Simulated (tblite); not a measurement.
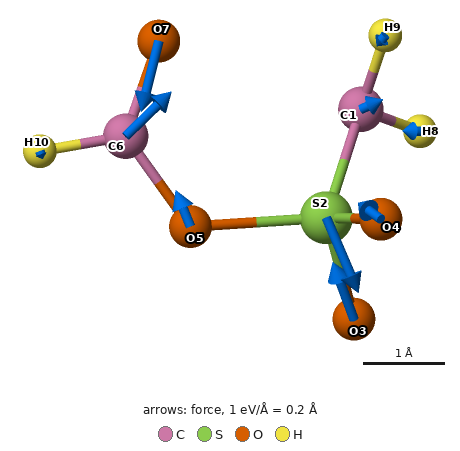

Starting geometry of C₂H₃O₄S (multiplicity 2) with the computed forces as blue arrows. A ball-and-stick model, seen at a tilt.

Method: GFN2-xTB geometry optimisation, gas phase in tblite. 

Q: What follows when this structure is relaxed?

A: It isn't relaxed: the largest force vector, on S2, is 5.12 eV/Å. The final displacements have little in common with the starting forces (cosine between the two patterns 0.22). The energy falls by 112.5 kJ/mol in 92 geometry steps. The atom that moves furthest after the best rigid fit is H8 (0.90 Å). By element the largest moves are H 0.90 Å, O 0.74 Å, C 0.31 Å, S 0.18 Å. Some distances before and after: S2–O3 1.529 → 1.420 Å, O5–C6 1.382 → 1.284 Å, S2–O5 1.707 → 1.768 Å, S2–O4 1.475 → 1.420 Å. Among the angles between lasting bonds that change: H8–C1–H9 111.7° → 122.7°, C1–S2–O5 112.0° → 101.8°, O3–S2–O4 110.5° → 120.7°. Groups turn about S2–O5 by about 25°.

Timing: the GFN2-xTB geometry optimisation behind this (10 atoms in its input) took 0.47 s of wall time on one thread of AMD EPYC 7B13, with a peak memory of 0.18 GiB. The host was shared with other jobs, which can slow a run.
